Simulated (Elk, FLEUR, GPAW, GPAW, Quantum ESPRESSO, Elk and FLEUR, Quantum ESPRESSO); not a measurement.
# Cobalt in 4 programs: moments and magnetic orders

The same cells, starting moments, k meshes and smearing of Cobalt go to GPAW, Quantum ESPRESSO, Elk and FLEUR. The programs differ in their basis and their treatment of the core. How much does that matter?

Calculated with GPAW, Quantum ESPRESSO, Elk and FLEUR; PBE, collinear spins, no spin–orbit coupling, Fermi–Dirac smearing of 0.1 eV.

## (1) The structure

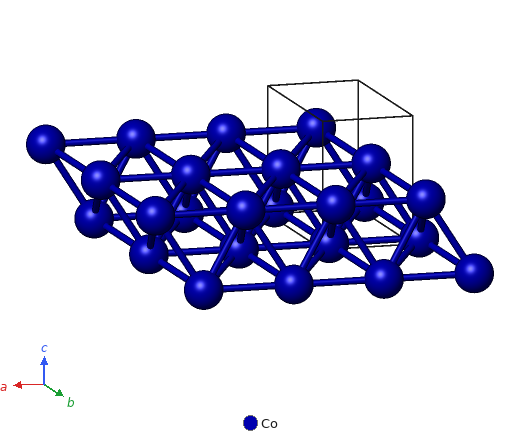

The starting structure, seen from a free direction (cobalt blue). 4×3×1 cells are drawn.

Coordinates:

```
Co
1.0
     2.50740    0.00000    0.00000
    -1.25370    2.17147    0.00000
     0.00000    0.00000    4.06990
Co
2
Direct
  0.33333 0.66667 0.25000
  0.66667 0.33333 0.75000
```

## (2) GPAW (plane waves, PAW)

Plane waves with the program's own PAW setups, which fix its choice of frozen core and projectors.

The input, order1.py:

```python
import json
import numpy as np
from ase import Atoms
from ase.parallel import paropen, parprint
from gpaw import GPAW

atoms = Atoms(['Co', 'Co'],
    cell=[[2.5074, 0.0, 0.0],
         [-1.2537, 2.1714721, 0.0],
         [0.0, 0.0, 4.0699]],
    scaled_positions=[[0.33333333, 0.66666667, 0.25],
         [0.66666667, 0.33333333, 0.75]],
    pbc=True,
    magmoms=[2.0, 2.0])
atoms.calc = GPAW(mode={'name': 'pw', 'ecut': 550},
    xc='PBE',
    kpts={'size': (18, 18, 10), 'gamma': True},
    occupations={'name': 'fermi-dirac', 'width': 0.1},
    convergence={'density': 1e-05, 'energy': 1e-05},
    maxiter=200,
    symmetry={'tolerance': 1e-4},
    txt='order1.txt')
e = atoms.get_potential_energy(force_consistent=True)
res = {'free_energy': e, 'energy_sigma0': atoms.get_potential_energy(), 'fermi_energy': atoms.calc.get_fermi_level()}
res['moments'] = atoms.get_magnetic_moments().tolist()
res['total'] = atoms.get_magnetic_moment()
parprint('site moments (muB):', np.round(res['moments'], 3))
parprint(f"total moment: {res['total']:.3f} muB")
parprint(f'free energy: {e:.6f} eV')
atoms.calc.write('order1.gpw')
n = atoms.calc.get_pseudo_density()
up, down = (atoms.calc.get_pseudo_density(spin=i) for i in (0, 1))
np.savez('grids.npz', density=n, spin=up - down)
with paropen('results.json', 'w') as f:
    json.dump(res, f)
```

The run is started by

```
$ OMP_NUM_THREADS=1 mpirun -n 4 gpaw python order1.py > order1.log
```

Numbers of over 12 decimals in the logs are rounded to 6 here.

What it wrote:

```text
site moments (muB): [1.695 1.695]
total moment: 3.235 muB
free energy: -16.535497 eV

--- order1.txt ---
Input parameters:
  mode=PW(ecut=550),
  convergence={'density': 1e-05, 'energy': 1e-05},
  kpts=MonkhorstPack(size=(18, 18, 10), gamma=True),
  maxiter=200,
  occupations=Occupations(name='fermi-dirac', width=0.1),
  symmetry=Symmetry(tolerance=0.0001),
  xc=XC(name='PBE')

Diagonalizing LCAO Hamiltonian
Converting LCAO to pw mode

          Co

        Co

Atoms  # Å, Bohr magnetons
|   | symbol |         x |        y |        z |    initial magnetic moments |
|---|--------|-----------|----------|----------|-----------------------------|
| 0 |     Co | -0.000000 | 1.447648 | 1.017475 | ( 0.0000,  0.0000,  2.0000) |
| 1 |     Co |  1.253700 | 0.723824 | 3.052425 | ( 0.0000,  0.0000,  2.0000) |

Number of symmetries: 12

BZ-sampling:
  Number of BZ points: 3240
  Number of IBZ points: 330

  Monkhorst-Pack size: [18, 18, 10]
  Monkhorst-Pack shift: [0.027778, 0.027778, 0.05]

Plane wave coefficients: 668
Cutoff: 550.0 eV

Spin-components: 2 (collinear spins)
Bands:           18
Projectors:      12
Spin-degeneracy: 1
Datatype:        complex128

Parallelization:
  kpt:    4
  domain: 1
  band:   1

Density:
  Valence electrons: 18.0
  Components: 2
  Grid points: [14 14 24]
  Charge: 0.0  # |e|

Potential:
  Grid points: [14 14 24]

[... setups left out ...]
Reference energy: -75805.419811  # eV

convergence criteria:
- Maximum integral of absolute [dens]ity change: 1e-05 electrons / valence electron
- Maximum [total energy] change in last 3 cyles: 1e-05 eV / valence electron
[...]
|iter:   8|  -16.504568 | -6.49 | -3.21 |  +3.2325|
|iter:   9|  -16.504563c| -7.19 | -3.85 |  +3.2346|
|iter:  10|  -16.504562c| -7.80c| -4.53 |  +3.2348|
|iter:  11|  -16.504562c| -8.90c| -5.59c|  +3.2348|

Converged in 11 steps
Energy contributions relative to reference atoms: (reference = -75805.419811)

Energy contributions:
  Kinetic:          16.505881
  Coulomb:         -13.565658
  Zero:              0.012344
  External:          0.000000
  Xc:              -19.426194
  Entropy:          -0.061870
  Spinorbit:         0.000000
  ----------------------------
  Free energy:     -16.535497
  Extrapolated:    -16.504562

dipole moment: (-0.000001, -0.000002, -0.000003)  # |e|*Ang

Total magnetic moment: (0.000000, 0.000000, 3.234838)

Local magnetic moments
|        x |        y |        z |
|----------|----------|----------|
| 0.000000 | 0.000000 | 1.695401 |  # Co   0
| 0.000000 | 0.000000 | 1.695401 |  # Co   1

Fermi level: 10.362
Eigenvalues  # (at kpt = [-0.000, -0.000, 0.000])
| band index |      eig [eV] | occ [0-1] |      eig [eV] | occ [0-1] |
|------------|---------------|-----------|---------------|-----------|
|          0 |         1.431 |     1.000 |         1.409 |     1.000 |
|        ... |               |           |               |           |
|          3 |         7.788 |     1.000 |         9.437 |     1.000 |
|          4 |         7.788 |     1.000 |         9.437 |     1.000 |
|          5 |         8.087 |     1.000 |         9.790 |     0.997 |
|          6 |         8.087 |     1.000 |         9.790 |     0.997 |
[...]
|         14 |        34.477 |     0.000 |        34.839 |     0.000 |
|         15 |        34.477 |     0.000 |        34.839 |     0.000 |
|         16 |        35.708 |     0.000 |        35.353 |     0.000 |
|         17 |        35.708 |     0.000 |        36.029 |     0.000 |

No gap
No difference between direct/indirect transitions
```

Spin moment in the augmentation sphere by atom:

| atom | spin moment in the augmentation sphere (μB) |
| --- | --- |
| Co1 | 1.70 |
| Co2 | 1.70 |

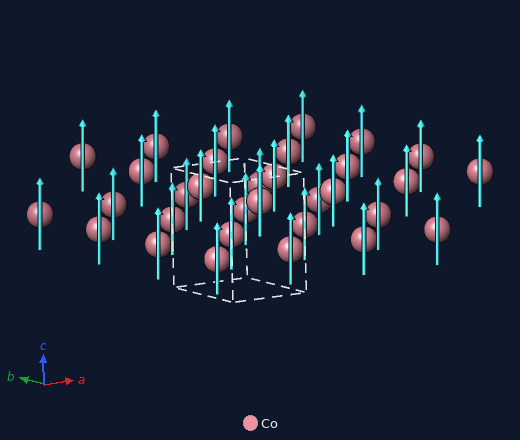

Spin moment in the augmentation sphere as arrows, the longest 1.70 μB. Up and down stand for the sign. Arrows give size and sign along the axis of quantisation, drawn up and down the page. 4×4×1 cells are drawn.

The run ends ferromagnetic, with a net moment of 3.23 μB a cell.

## (3) Parallel start in Quantum ESPRESSO

Plane waves with published pseudopotentials, named in the input.

The input, pw.in:

```
&CONTROL
  calculation = 'scf'
  prefix = 'pwscf'
  outdir = './tmp'
  pseudo_dir = './pseudo'
  disk_io = 'nowf'
/
&SYSTEM
  ibrav = 0
  celldm(1) = 8
  nat = 2
  ntyp = 1
  ecutwfc = 40
  ecutrho = 280
  nbnd = 26
  occupations = 'smearing'
  smearing = 'fd'
  degauss = 0.00734986
  nspin = 2
  starting_magnetization(1) = 0.1176
/
&ELECTRONS
  conv_thr = 4d-09
  electron_maxstep = 150
  mixing_beta = 0.3
/
ATOMIC_SPECIES
Co     58.9332 co_pbe_v1.2.uspp.F.UPF
CELL_PARAMETERS alat
   0.5922874106108    0.0000000000000    0.0000000000000
  -0.2961437053054    0.5129359439191    0.0000000000000
   0.0000000000000    0.0000000000000    0.9613745443268
ATOMIC_POSITIONS crystal
Co      0.3333333333    0.6666666667    0.2500000000
Co      0.6666666667    0.3333333333    0.7500000000
K_POINTS automatic
18 18 10 0 0 0
```

The run is started by

```
$ OMP_NUM_THREADS=1 mpirun -n 8 pw.x -nk 8 -in pw.in > pw.out
```

What it wrote:

```text
Program PWSCF v.7.5 starts
     [... lines left out ...]
     number of atoms/cell      =            2
     [... lines left out ...]
     number of electrons       =        34.00
     number of Kohn-Sham states=           26
     kinetic-energy cutoff     =      40.0000  Ry
     charge density cutoff     =     280.0000  Ry
     scf convergence threshold =      4.0E-09
     [... lines left out ...]
     24 Sym. Ops., with inversion, found (12 have fractional translation)
     [... lines left out ...]
     number of k points=   222  Fermi-Dirac smearing, width (Ry)=  0.0073
     [... lines left out ...]
     iteration # 11     ecut=    40.00 Ry     beta= 0.30
     [... lines left out ...]
     Magnetic moment per site  (integrated on atomic sphere of radius R)
     atom   1 (R=0.243)  charge= 15.6096  magn=  1.7362
     atom   2 (R=0.243)  charge= 15.6096  magn=  1.7362
     [... lines left out ...]
     the Fermi energy is    18.0488 ev
!    total energy              =    -596.97975848 Ry
     estimated scf accuracy    <          3.8E-10 Ry
     smearing contrib. (-TS)   =      -0.00457061 Ry
     [... lines left out ...]
     total magnetization       =     3.30 Bohr mag/cell
     absolute magnetization    =     3.68 Bohr mag/cell
     convergence has been achieved in  11 iterations
   JOB DONE.
```

Run time: 17 s. Hardware: 8 MPI ranks of Intel Xeon at 2.70GHz, shared host; peak memory 0.61 GiB.

The run ends ferromagnetic, with a net moment of 3.30 μB a cell, +0.068 μB from GPAW.

## (4) Elk: the parallel start

An all-electron run has no pseudopotential and relaxes the core; its errors come from the basis and the angular cutoffs instead.

The input, elk.in:

```
tasks
  0
  33
  73

xctype
  20

rgkmax
  7.0

nempty
  8

swidth
  0.003675

reducebf
  0.5

epsengy
  1e-05

maxscl
  100

lmaxi
  3

spinpol
  .true.

sppath
  './'

avec
  4.73829928489 0.00000000000 0.00000000000
  -2.36914964244 4.10348755135 0.00000000000
  0.00000000000 0.00000000000 7.69099635461

atoms
  1
  'Co.in'
  2
  0.3333333333 0.6666666667 0.2500000000   0.000000 0.000000 -0.100000
  0.6666666667 0.3333333333 0.7500000000   0.000000 0.000000 -0.100000

ngridk
  18 18 10

plot3d
  0 0 0
  1 0 0
  0 1 0
  0 0 1
  13 13 21
```

The run is started by

```
$ OMP_NUM_THREADS=4 elk
```

What it wrote:

```text
Warning(init1): few empty states an atom for a second variation :    8.000000000
 they are its basis, with spin, DFT+U, afieldc (12 by default), in Hartree-Fock and RDMFT; 30 and more for pressures
Warning(gndstate): core states of species 1 leak from the muffin-tin :   0.6697228372E-03

--- INFO.OUT ---
┌─────────────────────────┐
│ Elk code version 11.2.3 │
└─────────────────────────┘

All units are atomic (Hartree, Bohr, etc.)

┌─────────────────────────────────────────────────┐
│ Ground-state run starting from atomic densities │
└─────────────────────────────────────────────────┘

Lattice vectors :
   4.738299285       0.000000000       0.000000000
  -2.369149642       4.103487551       0.000000000
   0.000000000       0.000000000       7.690996355

Species : 1 (Co)
 muffin-tin radius :    2.334644196
 atomic positions (lattice), magnetic fields (Cartesian) :
  1 :   0.33333333  0.16666667  0.25000000    0.00000000  0.00000000 -0.10000000
  2 :  -0.33333333 -0.16666667 -0.25000000    0.00000000  0.00000000 -0.10000000

Total number of atoms per unit cell :    2
Total muffin-tin volume :    106.6057705
 ratio of muffin-tin to unit cell volume :   0.7128899609

Spin treatment :
 spin-polarised
 global magnetic field (Cartesian) :    0.000000000       0.000000000       0.000000000
 collinear magnetisation in z-direction

Number of Bravais lattice symmetries :   24
Number of crystal symmetries         :   24
Crystal has inversion symmetry
Real symmetric eigensolver will be used

k-point grid :     18    18    10
k-point offset :    0.000000000       0.000000000       0.000000000
k-point set is reduced with full crystal symmetry group
Total number of k-points :      222

Muffin-tin radius times maximum |G+k| :    7.000000000
[...]
Energies :
 Fermi                       :     0.302506
 sum of occupied eigenvalues :     -1607.0561607527
 electron kinetic            :      2828.1551795234
 core electron kinetic       :      2558.2730909445
 Coulomb                     :     -5495.7017116140
 Coulomb potential           :     -4280.1617693155
 nuclear-nuclear             :     -499.77031406297
 electron-nuclear            :     -5732.2966641440
 Hartree                     :      736.36526659294
 Madelung                    :     -3355.6208269563
 xc potential                :     -154.92606252042
 xc effective B-field        :    -0.123508
 external B-field            :      0.000000
 exchange                    :     -116.84849643228
 correlation                 :     -2.549947
 electron entropic           :    -0.23049187907445E-02
 total energy                :     -2786.9472805377
 (external B-field energy excluded from total)

Density of states at Fermi energy :    50.60032132
 (states/Hartree/unit cell)

Estimated indirect band gap :   0.3741012659E-03
 from k-point 125 to k-point 100
Estimated direct band gap   :   0.2739250949E-02
 at k-point 194

Charges :
 core                        :    24.00000000
 valence                     :    30.00000000
 interstitial                :    1.689372004
 muffin-tins (core leakage)
  species : 1 (Co)
   atom 1                    :    26.15531400     (  0.6697228372E-03)
   atom 2                    :    26.15531400     (  0.6697228372E-03)
 total in muffin-tins        :    52.31062800
 total calculated charge     :    53.99705199
 total charge                :    54.00000000
 error                       :   0.2948009193E-02

Moments :
 interstitial                :  -0.1002813535
 muffin-tins
  species : 1 (Co)
   atom 1                    :    1.665774214
   atom 2                    :    1.665774214
 total in muffin-tins        :    3.331548427
 total moment                :    3.231267074

┌──────────────────────────────┐
│ Self-consistent loop stopped │
└──────────────────────────────┘

Warning : core states of species 1 leak from the muffin-tin :   0.6697228372E-03

Wrote STATE.OUT
```

The run ends ferromagnetic, with a net moment of 3.23 μB a cell, -0.004 μB from GPAW.

(Continued in part 2 of 2.)

[Logs and program files are shortened in this print: banners, set-up blocks, solver, clock and traceback lines can be left out without a mark of their own.]

[Logs are printed without paths, hosts, clocks, repeated set-up lines and the standing remarks that a program may print on its own settings, such as how far it seeks lower states.]

[Hosts, paths, dates, database ids (printed as entryN), source tags and the programs' standing remarks are cut or masked in the printed files.]

[Where a cell is said to come from a database of computed structures, the database is the Materials Project.]
